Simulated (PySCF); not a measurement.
## NMR shielding calculation of C9H11F9

System: C9H11F9.
Method: GIAO B3LYP/6-31G* NMR shielding, non-relativistic, gas phase (PySCF 2.14.0).

The geometry comes from this level: GFN2-xTB. Figures and captions count atoms from 1; the log counts them from 0 in places.

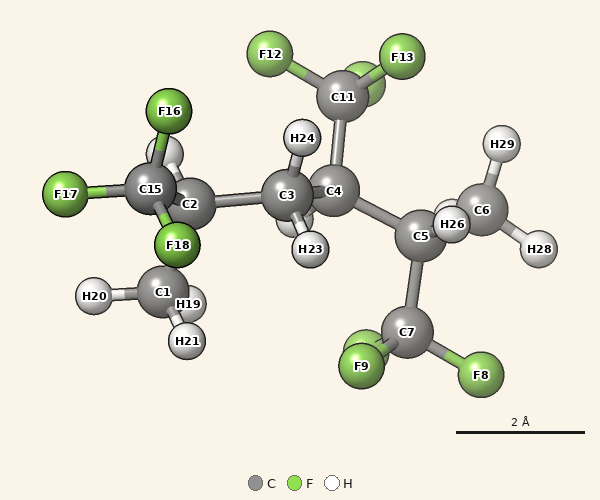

Figure 1. The structure as given in the input (ball-and-stick view, seen at a tilt; atoms are numbered from 1 in the order of the input). Bond lengths as drawn: C–C 1.53 to 1.55 Å, C–F 1.34 Å and C–H 1.09 to 1.10 Å.

### Results in brief

```tsv
quantity	value
outcome	converged
total energy	−1248.178221 hartree
HOMO	−9.33 eV
LUMO	2.11 eV
dipole moment	1.72 D
isotropic shielding, C	63.1 to 178.1 ppm
isotropic shielding, F	264.8 to 293.1 ppm
isotropic shielding, H	30.1 to 31.4 ppm
hardware	1 CPU thread, shared host
wall time	2 min
peak memory	1.6 GiB
```

### Input file
```
{"job": {"xc": "B3LYP", "basis": "6-31G*", "kind": "nmr", "pop": true}, "charge": 0, "multiplicity": 1}
C     -2.003427    -1.550426    -0.245236
C     -1.977332    -0.024592    -0.169266
C     -0.736348     0.510713     0.562297
C      0.564556     0.356771    -0.253126
C      1.783843     0.039810     0.645047
C      3.142751     0.321773    -0.003462
C      1.762665    -1.446577     1.015735
F      2.815010    -1.787293     1.766389
F      0.679096    -1.818057     1.714355
F      1.789052    -2.231925    -0.071515
C      0.776161     1.645888    -1.051780
F     -0.356217     2.043944    -1.648531
F      1.178265     2.666185    -0.282609
F      1.674494     1.519732    -2.036634
C     -3.217039     0.448788     0.584553
F     -3.293110     1.786700     0.654825
F     -4.350243     0.035712     0.002916
F     -3.249523     0.003150     1.849220
H     -1.159764    -1.924869    -0.817250
H     -2.916697    -1.886535    -0.729768
H     -1.959628    -1.978569     0.753641
H     -2.050206     0.409213    -1.171469
H     -0.652449    -0.019289     1.510507
H     -0.880716     1.569591     0.794024
H      0.459408    -0.437965    -0.999352
H      1.703616     0.606876     1.578541
H      3.231777    -0.193150    -0.957402
H      3.938611    -0.023679     0.652182
H      3.283487     1.386033    -0.161845
```

The first line tells a small driver script what to run in PySCF; the rest is the geometry in Å.

Command:
```bash
OMP_NUM_THREADS=1 python <driver script> task.json out
```

### What the program printed
```
coarse grid: 26368 points
cycle   1  E = -1247.7672081451  dE =  2.843e+00  |g| = 1.600e+00  |ddm| = 5.048e+00
cycle   2  E = -1247.2419416220  dE =  5.253e-01  |g| = 2.459e+00  |ddm| = 2.415e+00
cycle   3  E = -1248.2068235498  dE = -9.649e-01  |g| = 1.227e-01  |ddm| = 1.510e+00
cycle   4  E = -1248.2096388836  dE = -2.815e-03  |g| = 6.347e-02  |ddm| = 1.824e-01
cycle   5  E = -1248.2106107693  dE = -9.719e-04  |g| = 8.895e-03  |ddm| = 6.774e-02
cycle   6  E = -1248.2106268802  dE = -1.611e-05  |g| = 3.018e-03  |ddm| = 1.164e-02
cycle   7  E = -1248.2106285488  dE = -1.669e-06  |g| = 8.119e-04  |ddm| = 2.764e-03
final grid: 264400 points
cycle   8  E = -1248.1781927217  dE = -9.063e-05  |g| = 1.196e-02  |ddm| = 5.133e-02
cycle   9  E = -1248.1781676247  dE =  2.510e-05  |g| = 1.695e-02  |ddm| = 2.244e-02
cycle  10  E = -1248.1782211278  dE = -5.350e-05  |g| = 1.005e-03  |ddm| = 1.310e-02
cycle  11  E = -1248.1782213265  dE = -1.987e-07  |g| = 3.009e-04  |ddm| = 9.773e-04
cycle  12  E = -1248.1782213456  dE = -1.911e-08  |g| = 4.938e-05  |ddm| = 2.593e-04
cycle  13  E = -1248.1782213461  dE = -4.657e-10  |g| = 1.951e-05  |ddm| = 6.709e-05
```

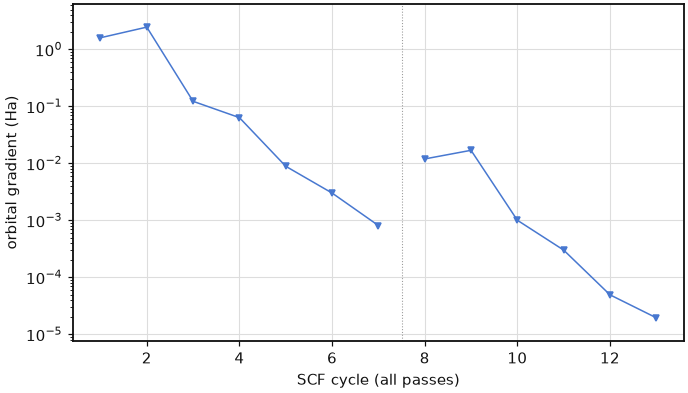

Figure 2. Convergence of the self-consistent field: orbital gradient against the SCF cycle. The dotted line marks the change from a coarse to the final integration grid. The first 7 cycles use a coarse grid, the final grid takes over at cycle 8, and the field converges after 13 cycles in all.

```
converged SCF energy = -1248.1782213461

GIAO shielding tensors (ppm)
atom      isotropic    diamagn.    paramagn.     s11        s22        s33       span
  0 C      178.137     250.392     -72.256    167.742    176.226    190.441     22.699
  1 C      150.780     247.228     -96.448    138.784    144.878    168.678     29.894
  2 C      159.150     252.445     -93.295    144.224    158.961    174.264     30.040
  3 C      149.168     254.399    -105.231    139.334    152.433    155.738     16.403
  4 C      149.285     248.833     -99.548    143.072    148.201    156.582     13.511
  5 C      177.131     246.013     -68.882    167.463    176.073    187.857     20.394
  6 C       63.108     244.214    -181.106     57.192     63.326     68.807     11.615
  7 F      277.373     467.731    -190.358    198.051    281.793    352.275    154.224
  8 F      273.010     481.282    -208.272    196.347    282.938    339.745    143.398
  9 F      288.110     478.071    -189.961    210.224    300.728    353.378    143.155
 10 C       63.553     246.940    -183.387     57.260     64.383     69.018     11.759
 11 F      274.266     478.128    -203.862    201.514    272.534    348.750    147.236
 12 F      287.893     475.629    -187.736    210.136    293.066    360.478    150.342
 13 F      264.834     474.378    -209.544    189.931    268.760    335.810    145.879
 14 C       63.107     248.996    -185.888     57.305     61.857     70.160     12.855
 15 F      282.906     476.363    -193.457    200.915    287.264    360.538    159.624
 16 F      281.567     468.732    -187.165    199.055    288.005    357.640    158.585
 17 F      293.063     477.309    -184.246    214.437    307.654    357.097    142.660
 18 H       31.381      33.872      -2.491     26.559     32.102     35.482      8.923
 19 H       31.119      30.682       0.438     25.730     29.695     37.932     12.202
 20 H       31.426      32.868      -1.442     28.420     30.058     35.800      7.380
 21 H       30.108      33.198      -3.089     26.281     31.017     33.027      6.746
 22 H       30.605      36.844      -6.239     25.531     32.166     34.118      8.587
 23 H       30.178      35.554      -5.376     25.089     32.009     33.437      8.348
 24 H       30.213      37.474      -7.261     28.540     30.521     31.578      3.038
 25 H       30.194      32.911      -2.717     27.740     30.220     32.623      4.883
 26 H       31.235      30.213       1.022     28.373     29.369     35.963      7.590
 27 H       31.142      28.274       2.868     25.444     30.295     37.686     12.242
 28 H       31.019      29.348       1.671     25.508     31.811     35.738     10.231
```

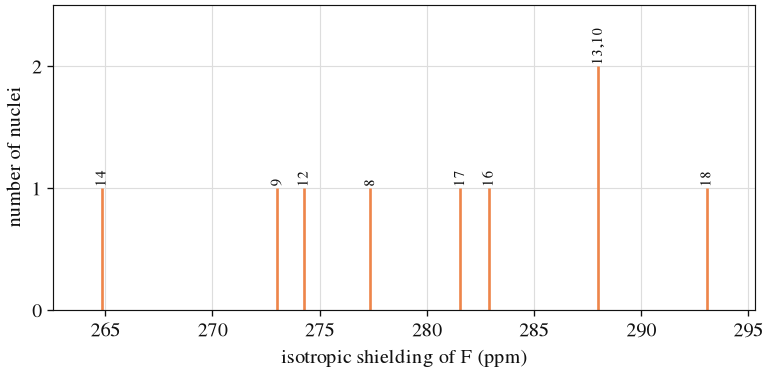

Figure 3. Isotropic shieldings of the fluorine nuclei in this fixed geometry, labelled by atom number; shielding grows to the right, so chemical shift grows to the left. The least shielded is F14 (264.8 ppm), the most shielded F18 (293.1 ppm).

Hardware used: one thread of Intel Xeon 6975P-C. The machine was shared with other jobs.
